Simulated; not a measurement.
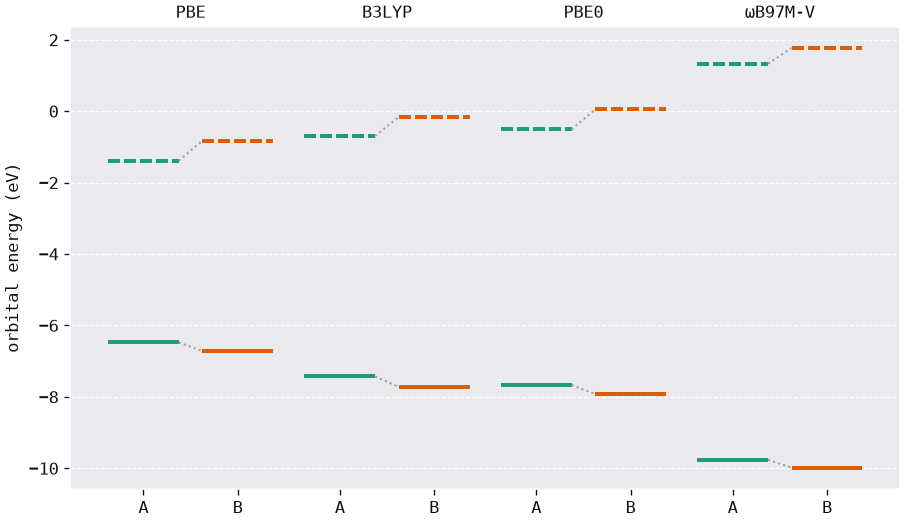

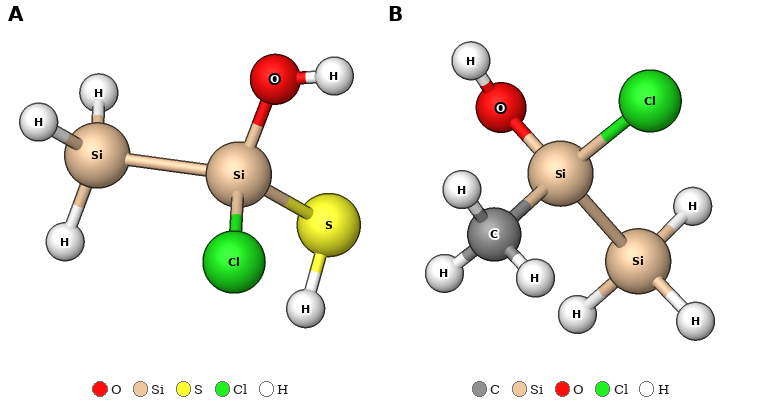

One change: A, Si₂H₅SOCl (SMILES O[Si@@]([SiH3])(S)Cl), becomes B, CH₇ClOSi₂ (SMILES C[Si@](O)([SiH3])Cl). SH on Si is replaced by CH₃. HOMO (solid) and LUMO (dashed) computed in def2-TZVPP at PBE0-D4/def2-TZVP geometries, both minima by their frequencies, gas phase. Empty levels above zero depend strongly on the basis.

> What does the change do to HOMO and LUMO?

PBE: the HOMO falls by 0.24 eV, the LUMO rises by 0.56 eV, and the separation goes from 5.09 to 5.90 eV. B3LYP: the HOMO falls by 0.30 eV, the LUMO rises by 0.54 eV, and the separation goes from 6.73 to 7.57 eV. PBE0: the HOMO falls by 0.25 eV, the LUMO rises by 0.56 eV, and the separation goes from 7.16 to 7.97 eV. ωB97M-V: the HOMO falls by 0.22 eV, the LUMO rises by 0.44 eV, and the separation goes from 11.09 to 11.76 eV.

> Do the functionals agree on the effect?

They agree on the direction for both levels; the HOMO shift lies between −0.30 and −0.22 eV and the LUMO shift between 0.44 and 0.56 eV, while the separations themselves differ by up to 6.0 eV between functionals.
